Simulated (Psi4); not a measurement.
# ZrO2 (SMILES [O]=[Zr]=[O]): B2PLYP/def2-TZVP (core potential, density fitting for correlation)

Aim: the vertical singlet–triplet gap of ZrO2 at B2PLYP/def2-TZVP (core potential, density fitting for correlation), from 2 runs. 

Program for the calculation: Psi4 1.11.

## 1. The system as given

ZrO2: 3 atoms, total charge 0, spin state singlet. SMILES: `[O]=[Zr]=[O]`. The shape is that of a PBE0-D4/def2-TZVP optimisation.

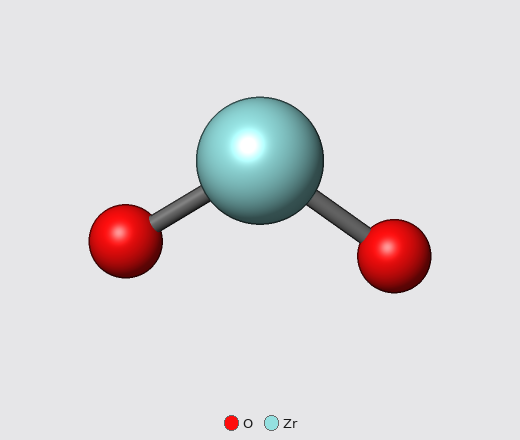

Viewed from a chosen angle; oxygen red, zirconium light teal.

## 2. A single-point energy at B2PLYP/def2-TZVP (core potential, density fitting for correlation)

File job.in:

```
memory 1.6 GB

molecule m {
  0 1
  O      1.23682575     2.36688197     0.73396963
  Zr     0.65856955    -0.91028107     0.66480565
  O     -1.89539530    -1.45660090    -1.39858630
  units bohr
  symmetry c1
}

set puream true
set e_convergence 1e-09
set d_convergence 1e-08
set scf_type pk
set dft_radial_points 99
set dft_spherical_points 590
set num_frozen_docc 2

e_tot, wfn = energy("b2plyp/def2-TZVP", return_wfn=True)
print_variables()
```

The run is started by

```
psi4 -i job.in -o job.out -n 1
```

job.out:

```text
Psi4 1.11 release

   => Loading Basis Set <=

    Name: DEF2-TZVP
    Role: ORBITAL
    Keyword: BASIS

    !!!  WARNING: ECP capability is in beta. Please check occupations closely.  !!!

         ---------------------------------------------------------
                                   SCF
                              RKS Reference
                        1 Threads,   1525 MiB Core
         ---------------------------------------------------------

  ==> Geometry <==

    Molecular point group: c1
    Full point group: Cs

    Geometry (in Bohr), charge = 0, multiplicity = 1:

       Center              X                  Y                   Z               Mass
    ------------   -----------------  -----------------  -----------------  -----------------
         O            0.854929277001     2.932491221473     0.000000000000    15.994914619570
         ZR           0.366719005010    -0.360017276623    -0.000000000000    89.904697700000
         O           -2.916194502256    -0.908895272925     0.000000000000    15.994914619570

  Running in c1 symmetry.

  Rotational constants: A =      0.66539  B =      0.25976  C =      0.18683 [cm^-1]
  Rotational constants: A =  19948.01309  B =   7787.53872  C =   5600.96750 [MHz]
  Nuclear repulsion =   69.572827836937932

  Charge       = 0
  Multiplicity = 1
  Electrons    = 28
  Nalpha       = 14
  Nbeta        = 14

  ==> Algorithm <==

  SCF Algorithm Type is PK.
  DIIS enabled.
  MOM disabled.
  Fractional occupation disabled.
  Guess Type is SAD.
  Energy threshold   = 1.00e-09
  Density threshold  = 1.00e-08
  Integral threshold = 1.00e-12

  ==> Primary Basis <==

  Basis Set: DEF2-TZVP
    Blend: DEF2-TZVP
    Number of shells: 36
    Number of basis functions: 102
    Number of Cartesian functions: 118
    Spherical Harmonics?: true
    Max angular momentum: 3

  Core potential: DEF2-TZVP
    Number of shells: 4
    Number of ECP primitives: 14
    Number of ECP core electrons: 28
    Max angular momentum: 3

  ==> DFT Potential <==

   => LibXC <=

    Version 7.1.2

   => Composite Functional: B2PLYP <=

    B2PLYP Double Hybrid Exchange-Correlation Functional

    Deriv               =              1
    GGA                 =           TRUE
    Meta                =          FALSE

    Exchange Hybrid     =           TRUE
    MP2 Hybrid          =           TRUE

   => Exchange Functionals <=

    0.4700     XC_GGA_X_B88

   => Exact (HF) Exchange <=

    0.5300               HF

   => Correlation Functionals <=

    0.7300     XC_GGA_C_LYP

   => MP2 Correlation <=

    0.2700       MP2

   => LibXC Density Thresholds  <==

    XC_GGA_C_LYP:  1.00E-14
    XC_GGA_X_B88:  1.00E-15

   => Molecular Quadrature <=

    Radial Scheme          =       TREUTLER
    Pruning Scheme         =           NONE
    Nuclear Scheme         =       TREUTLER

    Blocking Scheme        =         OCTREE
    BS radius alpha        =              1
    Pruning alpha          =              1
    Radial Points          =             99
    Spherical Points       =            590
    Total Points           =         169841
    Total Blocks           =           1359
    Max Points             =            256
    Max Functions          =            100
    Weights Tolerance      =       1.00E-15

  ==> Integral Setup <==

  Using in-core PK algorithm.
   Calculation information:
      Number of atoms:                   3
      Number of AO shells:              36
      Number of primitives:             60
      Number of atomic orbitals:       118
      Number of basis functions:       102

      Integral cutoff                 1.00e-12
      Number of threads:                 1

  Performing in-core PK
  Using 27599262 doubles for integral storage.
  We computed 203078 shell quartets total.
  Whereas there are 222111 unique shell quartets.

  ==> DiskJK: Disk-Based J/K Matrices <==

    J tasked:                  Yes
    K tasked:                  Yes
    wK tasked:                  No
    Memory [MiB]:              825
    Schwarz Cutoff:          1E-12

  Cached 50.0% of DFT collocation blocks in 0.189 [GiB].

  Minimum eigenvalue in the overlap matrix is 3.7859792064E-03.
  Reciprocal condition number of the overlap matrix is 8.1788960301E-04.
    Using symmetric orthogonalization.

  ==> Pre-Iterations <==

  SCF Guess: Superposition of Atomic Densities via on-the-fly atomic UHF (no occupation information).

   -------------------------
    Irrep   Nso     Nmo
   -------------------------
     A        102     102
   -------------------------
    Total     102     102
   -------------------------

  ==> Iterations <==

                        Total Energy        Delta E     RMS |[F,P]|

   @RKS iter SAD:  -196.23920782763386   -1.96239e+02   0.00000e+00
   @RKS iter   1:  -196.40952916677574   -1.70321e-01   1.30193e-02 DIIS/ADIIS
   @RKS iter   2:  -186.56309739643061    9.84643e+00   4.21430e-02 DIIS/ADIIS
   @RKS iter   3:  -197.07508757650240   -1.05120e+01   5.02220e-03 DIIS/ADIIS
   @RKS iter   4:  -197.15104775920969   -7.59602e-02   1.11856e-03 DIIS/ADIIS
   @RKS iter   5:  -197.15527676678369   -4.22901e-03   6.16742e-04 DIIS/ADIIS
   @RKS iter   6:  -197.15678939023621   -1.51262e-03   8.74973e-05 DIIS
   @RKS iter   7:  -197.15680880227802   -1.94120e-05   6.00644e-05 DIIS
   @RKS iter   8:  -197.15682362812618   -1.48258e-05   4.73644e-06 DIIS
   @RKS iter   9:  -197.15682400761094   -3.79485e-07   2.01639e-06 DIIS
   @RKS iter  10:  -197.15682410161426   -9.40033e-08   6.79385e-07 DIIS
   @RKS iter  11:  -197.15682411530767   -1.36934e-08   2.18231e-07 DIIS
   @RKS iter  12:  -197.15682411615478   -8.47109e-10   5.15594e-08 DIIS
   @RKS iter  13:  -197.15682411624203   -8.72546e-11   1.07963e-08 DIIS
   @RKS iter  14:  -197.15682411624570   -3.66640e-12   2.47943e-09 DIIS
  Energy and wave function converged.

  ==> Post-Iterations <==

   Electrons on quadrature grid:
      Ntotal   =   27.9999973338 ; deviation = -2.666e-06

    Orbital Energies [Eh]
    ---------------------

    Doubly Occupied:

       1A    -19.656449     2A    -19.656446     3A     -2.290809
       4A     -1.402165     5A     -1.388045     6A     -1.367333
       7A     -0.944201     8A     -0.926947     9A     -0.386427
      10A     -0.369117    11A     -0.355607    12A     -0.337545
      13A     -0.324790    14A     -0.299489

    Virtual:

      15A     -0.086054    16A     -0.029641    17A     -0.016374
      18A      0.024065    19A      0.060135    20A      0.075182
      21A      0.076990    22A      0.080799    23A      0.099691
      24A      0.163610    25A      0.176718    26A      0.185811
      27A      0.188073    28A      0.192403    29A      0.219930
      30A      0.228882    31A      0.295314    32A      0.325839
      33A      0.601667    34A      0.623263    35A      0.664706
      36A      0.664960    37A      0.673228    38A      0.721974
      39A      0.859349    40A      0.863812    41A      0.881170
      42A      0.886405    43A      0.890324    44A      0.897812
      45A      0.909909    46A      0.934644    47A      0.992587
      48A      1.007222    49A      1.025486    50A      1.031596
      51A      1.037215    52A      1.062449    53A      1.101702
      54A      1.151928    55A      1.637296    56A      1.652936
      57A      1.680477    58A      1.717782    59A      1.751152
      60A      1.773514    61A      2.064738    62A      2.089479
      63A      2.126956    64A      2.138056    65A      2.322080
      66A      2.348970    67A      2.894409    68A      2.902830
      69A      2.917212    70A      2.967779    71A      3.158463
      72A      3.190831    73A      3.593567    74A      3.656118
      75A      5.352234    76A      5.359656    77A      5.368819
      78A      5.372797    79A      5.374107    80A      5.376076
      81A      5.377044    82A      5.399664    83A      5.409146
      84A      5.424548    85A      5.430738    86A      5.437391
      87A      5.502479    88A      5.506367    89A      6.490693
      90A      6.512675    91A      6.521080    92A      6.536640
      93A      6.731219    94A      6.749788    95A      6.751334
      96A      6.816524    97A      6.958488    98A      7.011041
      99A     20.419845   100A     44.046782   101A     44.066390
     102A     71.605976

    Final Occupation by Irrep:
              A
    DOCC [    14 ]
    NA   [    14 ]
    NB   [    14 ]

  @RKS Final Energy:  -197.15682411624570

   => Energetics <=

    Nuclear Repulsion Energy =             69.5728278369379325
    One-Electron Energy =                -426.0805801609997161
    Two-Electron Energy =                 170.4780129213788769
    DFT Exchange-Correlation Energy =     -11.1270847135627591
    Empirical Dispersion Energy =           0.0000000000000000
    VV10 Nonlocal Energy =                  0.0000000000000000
    Total Energy =                       -197.1568241162457014

Computation Completed

Properties will be evaluated at   0.000000,   0.000000,   0.000000 [a0]

Properties computed using the SCF density matrix

 Multipole Moments:

 ------------------------------------------------------------------------------------
     Multipole            Electronic (a.u.)      Nuclear  (a.u.)        Total (a.u.)
 ------------------------------------------------------------------------------------

 L = 1.  Multiply by 2.5417464519 to convert [e a0] to [Debye]
 Dipole X            :         14.4903903          -12.0894937            2.4008965
 Dipole Y            :        -14.2256167           11.8685603           -2.3570565
 Dipole Z            :          0.0000001            0.0000000            0.0000001
 Magnitude           :                                                    3.3645236

 ------------------------------------------------------------------------------------

	total time  =         11 seconds =       0.18 minutes

   => Loading Basis Set <=

    Name: (DEF2-TZVP AUX)
    Role: RIFIT
    Keyword: DF_BASIS_MP2

	 --------------------------------------------------------
	                          DF-MP2
	      2nd-Order Density-Fitted Moller-Plesset Theory
	              RMP2 Wavefunction,   1 Threads

	 --------------------------------------------------------

   => Auxiliary Basis Set <=

  Basis Set: (DEF2-TZVP AUX)
    Blend: DEF2-TZVP-RI
    Number of shells: 75
    Number of basis functions: 295
    Number of Cartesian functions: 392
    Spherical Harmonics?: true
    Max angular momentum: 5

	 --------------------------------------------------------
	                 NBF =   102, NAUX =   295
	 --------------------------------------------------------
	   CLASS    FOCC     OCC    AOCC    AVIR     VIR    FVIR
	   PAIRS       2      14      12      88      88       0
	 --------------------------------------------------------

	-----------------------------------------------------------
	 ==================> DF-MP2 Energies <====================
	-----------------------------------------------------------
	 Reference Energy          =    -197.1568241162457014 [Eh]
	 Singles Energy            =      -0.0000000000000000 [Eh]
	 Same-Spin Energy          =      -0.3101097357034229 [Eh]
	 Opposite-Spin Energy      =      -0.7289770069197506 [Eh]
	 Correlation Energy        =      -1.0390867426231736 [Eh]
	 Total Energy              =    -198.1959108588688707 [Eh]
	-----------------------------------------------------------
	 ================> DF-SCS-MP2 Energies <==================
	-----------------------------------------------------------
	 SCS Same-Spin Scale       =       0.3333333333333333 [-]
	 SCS Opposite-Spin Scale   =       1.2000000000000000 [-]
	 SCS Same-Spin Energy      =      -0.1033699119011409 [Eh]
	 SCS Opposite-Spin Energy  =      -0.8747724083037007 [Eh]
	 SCS Correlation Energy    =      -0.9781423202048417 [Eh]
	 SCS Total Energy          =    -198.1349664364505543 [Eh]
	-----------------------------------------------------------

    B2PLYP Energy Summary
    ---------------------
    DFT Reference Energy                  =  -197.1568241162457014
    Scaled MP2 Correlation                =    -0.2805534205082569
    @Final double-hybrid DFT total energy =  -197.4373775367539565

	total time  =          0 seconds =       0.00 minutes

  Variable Map:
  ----------------------------------------------------------------------------
  "B2PLYP DOUBLE-HYBRID CORRECTION ENERGY" =>      -0.280553420508
  "B2PLYP TOTAL ENERGY"                    =>    -197.437377536754
  "CURRENT ENERGY"                         =>    -197.437377536754
  "CURRENT REFERENCE ENERGY"               =>    -197.156824116246
  "DD SOLVATION ENERGY"                    =>       0.000000000000
  "DFT FUNCTIONAL TOTAL ENERGY"            =>    -197.156824116246
  "DFT TOTAL ENERGY"                       =>    -197.437377536754
  "DFT VV10 ENERGY"                        =>       0.000000000000
  "DFT XC ENERGY"                          =>     -11.127084713563
  "DOUBLE-HYBRID CORRECTION ENERGY"        =>      -0.280553420508
  "GRID ELECTRONS ALPHA"                   =>      13.999998666919
  "GRID ELECTRONS BETA"                    =>      13.999998666919
  "GRID ELECTRONS TOTAL"                   =>      27.999997333839
  "NUCLEAR REPULSION ENERGY"               =>      69.572827836938
  "ONE-ELECTRON ENERGY"                    =>    -426.080580161000
  "PCM POLARIZATION ENERGY"                =>       0.000000000000
  "PE ENERGY"                              =>       0.000000000000
  "SCF ITERATION ENERGY"                   =>    -197.156824116246
  "SCF ITERATIONS"                         =>      14.000000000000
  "SCF TOTAL ENERGY"                       =>    -197.156824116246
  "TWO-ELECTRON ENERGY"                    =>     170.478012921379
  "XC GRID RADIAL POINTS"                  =>      99.000000000000
  "XC GRID SPHERICAL POINTS"               =>     590.000000000000
  "XC GRID TOTAL POINTS"                   =>  169841.000000000000

  Array Variable Map:
  ----------------------------------------------------------------------------
  "CURRENT DIPOLE"                         =>       2.400896512123 ... 0.000000053664 1 by 3
  "SCF DIPOLE"                             =>       2.400896512123 ... 0.000000053664 1 by 3
  "SCF TOTAL ENERGIES"                     =>    -196.239207827634 ... -197.156824116246 1 by 15

    Psi4 run time: 0:00:10.69
```

Run time: 12 s. Hardware: 1 thread of Intel Xeon Platinum 8375C at 2.90GHz (Ice Lake), shared host; peak memory 0.62 GiB.

(Part 1 of 2 ends here.)
